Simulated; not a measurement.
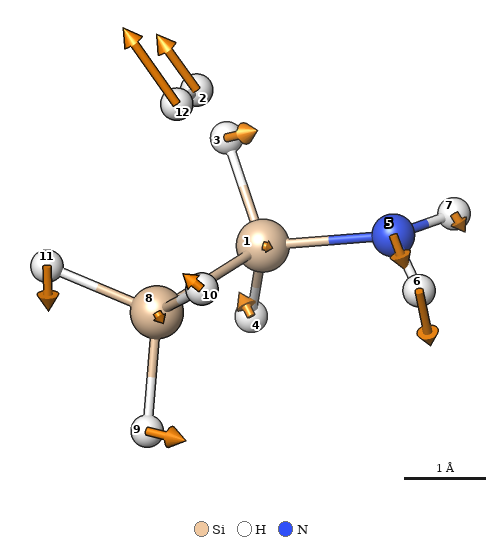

This is a relaxation of Si2NH9. The starting structure is drawn; orange arrows show the displacements, at their true length. The two geometries are superimposed by the best rigid fit.

Style: ball-and-stick. Shown at a tilt.

The run was meant to prepare an end point of a later path (reaction) calculation, from a guessed geometry; whether the relaxed structure still is that end point isn't judged here.

Computed with RKS BHLYP-D4/6-31G* in the program. Set-up: no spin polarisation; force threshold 0.03 eV/Å; at most 50 steps.

### Atoms of which element are displaced furthest, and by how much?

Hydrogen: up to 1.19 Å, against 0.51 Å for nitrogen.

### Describe the change and its energy.

The atom that moves furthest after the best rigid fit is H12 (1.19 Å). Largest moves by element: H 1.19 Å, N 0.51 Å, Si 0.18 Å. Some distances before and after: Si1–Si8 2.258 → 2.335 Å, H2–H12 0.704 → 0.735 Å. Among other motions, groups turn about Si1–Si8 by about 40°. Over 21 accepted moves (24 points after the start) the energy falls by 0.234 eV. Largest force component: 1.1 eV/Å at the start, 0.013 eV/Å at the end. The line search rejected the trial steps at points 6, 18, 23 of the run, counted from 0. The forces were under the threshold at step 7 (counted from 0), but the run went on from there.

Limits of the set-up: the start holds two separate molecules, 2.2 Å apart at their closest, whose relative position is a soft coordinate.

Timing: a run of the BHLYP-D4/6-31G* relaxation behind this (12 atoms in its input) took 88 s (wall time) on one thread of Arm Neoverse V1, with a peak memory of 0.14 GiB. Command: `dft run input.yaml --threads 1 --pin off --max-ram 2048MiB --backend cpu --events-out ev --progress --plain --runs-dir out`. The host was shared with other jobs. The program was a development build.
